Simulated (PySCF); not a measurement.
# C$_{2}$H$_{9}$B$_{2}$FGe: what the fields show

Input

```
{"job": {"kind": "uv", "xc": "CAM-B3LYP", "basis": "def2-SVPD", "nstates": 8, "ntriplets": 3}, "charge": 0, "multiplicity": 1}
C     -1.581609    -0.426103     0.798263
C     -1.569386     0.387142    -0.495884
B     -0.211212     0.456266    -1.273423
Ge     1.453167    -0.481774    -0.632866
B      2.340125     0.477839     0.910123
F      1.960408     0.197842     2.136182
H     -2.564718    -0.409553     1.265975
H     -0.861244    -0.023961     1.509127
H     -1.317819    -1.462515     0.594322
H     -2.333872    -0.013998    -1.172387
H     -1.912901     1.405996    -0.280908
H     -0.171746     1.136356    -2.226851
H      2.447445    -0.672330    -1.745330
H      1.185700    -1.904877    -0.231959
H      3.133249     1.341659     0.823704
```

Run with:

```sh
OMP_NUM_THREADS=1 python probes_run.py task.json out
```

Geometry: GFN2-xTB.

These are results of CAM-B3LYP/def2-SVPD, SCF density, gas phase (PySCF 2.14.0), not measurements.

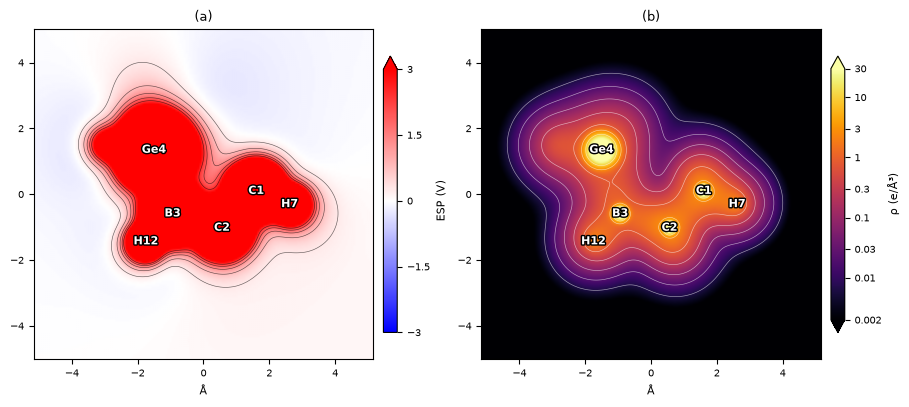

Figure 1. (a) electrostatic potential; (b) electron density on the plane of atoms C1, C2 and B3.

Q: Describe what can be read from this map.

A:
- The section cuts through C, B, Ge and H sites.
- C–C (1.53 Å): ρ at the midpoint is about 1.6 e/Å³.
- C–B (1.57 Å): ρ at the midpoint is about 1.4 e/Å³.
- Ge–B (2.02 Å): the density is about 0.82 e/Å³ at the midpoint.
- C–H (1.09 Å): the density is about 2 e/Å³ at the midpoint.
- B–H (1.17 Å): ρ is about 1.3 e/Å³ halfway.
- The potential has no marked negative region in this plane.

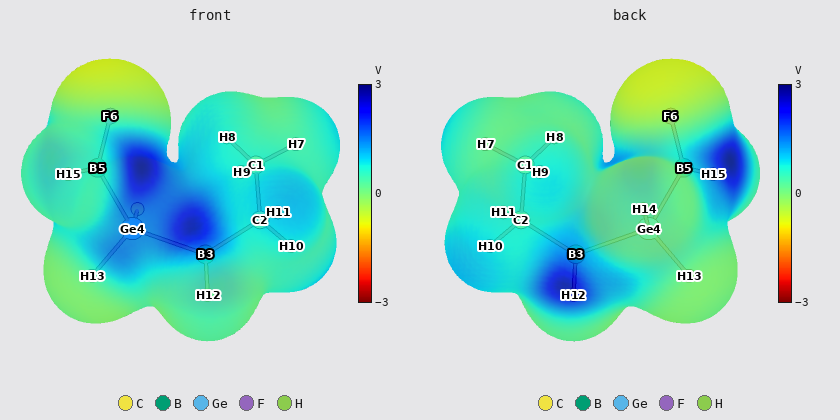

Figure 2. The electrostatic potential painted on the density surface at 0.004 e/bohr³, seen from the front and from behind; red is negative and blue positive.

Q: Where is the surface potential most negative and most positive?

A: The most negative region (about −0.7 V, or −16 kcal/mol for a unit charge) lies over F6, the most positive (about +2.7 V, or +62 kcal/mol for a unit charge) over B3 and B5.

Q: How polar is the molecule by this calculation?

A: Its dipole moment is 1.17 D.

The TDDFT CAM-B3LYP/def2-SVPD run behind this (15 atoms in its input) needed 87 s of wall time on one thread of Arm Neoverse N1, with a peak memory of 1.1 GiB. The host was shared with other jobs, which can slow a run.
